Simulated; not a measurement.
# How the atoms sit in Y

Y, orthorhombic, space group Cmcm (No. 63), with a = 3.553 Å, b = 13.207 Å and c = 5.559 Å. Cell and atoms were relaxed with PBE.

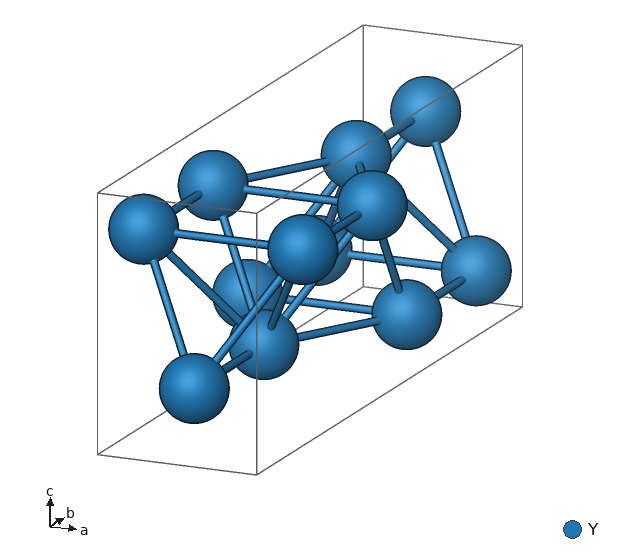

Thin lines mark the conventional cell.

Of the 8 Y atoms in the cell, 4 have 11 Y neighbours, two at 3.26 Å and nine at 3.45–3.62 Å. The other 4 have 13 Y neighbours, nine at 3.45–3.62 Å and four at 3.86 Å.

The conventional cell holds 8 formula units in 260.9 Å³, which makes a density of 4.53 g/cm³. The structure was constructed for the calculation and doesn't come from an experiment.

The run (cell relaxation, PBE, Y, 4 atoms, k-mesh 12×8×6, cutoff 420 eV) took 47 s on 8 threads of Arm Neoverse V1, shared host.
